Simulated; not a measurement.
System: Pt (slab).

```yaml
crystal:
  lattice:
    - [5.54937, 0.00000, 0.00000]
    - [2.77469, 4.80590, 0.00000]
    - [0.00000, 0.00000, 24.79657]
  atoms:
    - { symbol: Pt, position: [0.00000, 0.00000, 0.36295] }
    - { symbol: Pt, position: [0.50000, 0.00000, 0.36295] }
    - { symbol: Pt, position: [0.00000, 0.50000, 0.36295] }
    - { symbol: Pt, position: [0.50000, 0.50000, 0.36295] }
    - { symbol: Pt, position: [0.16667, 0.16667, 0.45432] }
    - { symbol: Pt, position: [0.66667, 0.16667, 0.45432] }
    - { symbol: Pt, position: [0.16667, 0.66667, 0.45432] }
    - { symbol: Pt, position: [0.66667, 0.66667, 0.45432] }
    - { symbol: Pt, position: [0.83333, 0.33333, 0.54306] }
    - { symbol: Pt, position: [0.33333, 0.33333, 0.54306] }
    - { symbol: Pt, position: [0.83333, 0.83333, 0.54306] }
    - { symbol: Pt, position: [0.33333, 0.83333, 0.54306] }
    - { symbol: Pt, position: [0.00000, 0.00000, 0.63302] }
    - { symbol: Pt, position: [0.50000, 0.00000, 0.63302] }
    - { symbol: Pt, position: [0.00000, 0.50000, 0.63302] }
    - { symbol: Pt, position: [0.50000, 0.50000, 0.63302] }
```

The calculation used DFT LDA, scalar-relativistic, plane waves, PAW.

> Predict the valence pseudo-density and electron localisation function between the atoms.

Pt–Pt (2.72 Å): ρ is about 0.42 e/Å³ halfway; the ELF is about 0.30 at the midpoint (no shared electron pair shows on this line).
Pt–Pt (2.77 Å): the density is about 0.38 e/Å³ at the midpoint; the ELF is about 0.30 at the midpoint; no shared electron pair shows on this line.

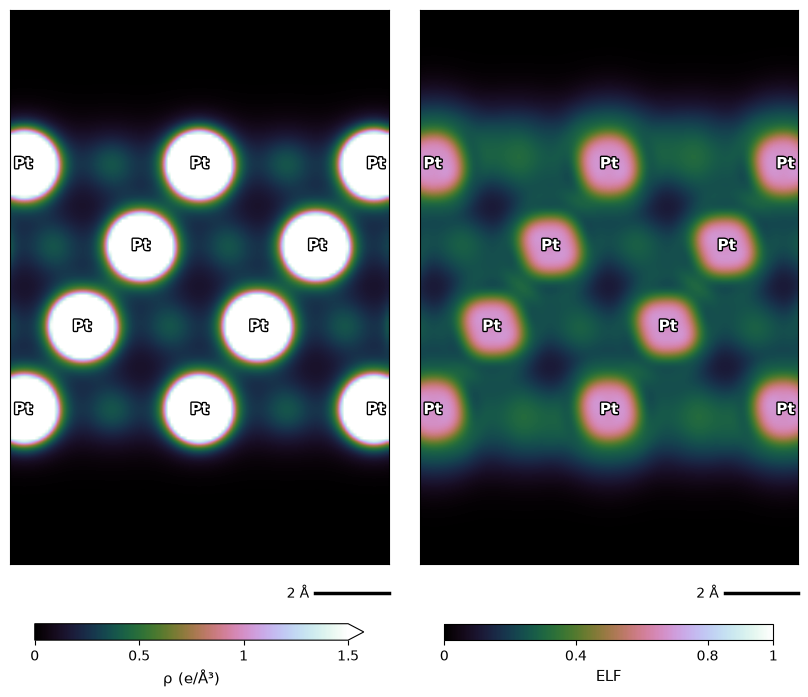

Computed valence pseudo-density and electron localisation function on the (11̄0) plane of the calculation cell, a cut from vacuum to vacuum, in this order. 

Core electrons are frozen (PAW), and the valence fields are smoothed inside the atomic spheres.

The LDA relaxation behind this (16 atoms in its input) took 49 s of wall time on 8 threads of Arm Neoverse V1, with a peak memory of 3.9 GiB. Command: `dft run input.yaml --threads 8 --pin off --max-ram 12288MiB --backend cpu --events-out ev --progress --plain --runs-dir out`. The host was shared, and the program was a development build.
